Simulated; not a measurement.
```sh
dft run in.yaml --threads 2 --pin off --events-out ev --progress --plain --max-ram 4352MiB
```

```yaml
crystal:
  periodic: [false, false, false]
  atoms:
    - {symbol: F, position_ang: [0.131696, 0.480728, -0.696861]}
    - {symbol: C, position_ang: [1.025318, -0.527840, -0.149275]}
    - {symbol: Al, position_ang: [2.580217, -0.214043, 0.854736]}
    - {symbol: Cl, position_ang: [-2.528944, 0.735428, 0.331576]}
    - {symbol: H, position_ang: [0.600310, -1.492089, -0.452154]}
    - {symbol: H, position_ang: [-1.267104, 0.579882, -0.092249]}
basis:
  gaussian: {orbitals: "def2-TZVPPD.json"}
total_charge: -1
correlation: {method: ccsd_t}
```

Work out the structure from the coordinates.

The species is CH2AlClF(-). Judged by distances it falls into 2 fragments: CHAlF, HCl. This geometry has C1 symmetry. Coordination: 1 C trigonal planar.

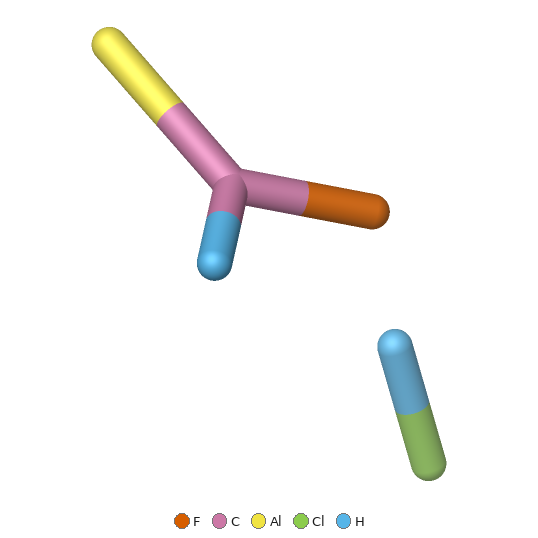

The CCSD(T)/def2-TZVPPD run behind this (6 atoms in its input) took 59 s of wall time on 2 threads of Intel Xeon Platinum 8375C. The host was shared with other jobs. The program was a development build.
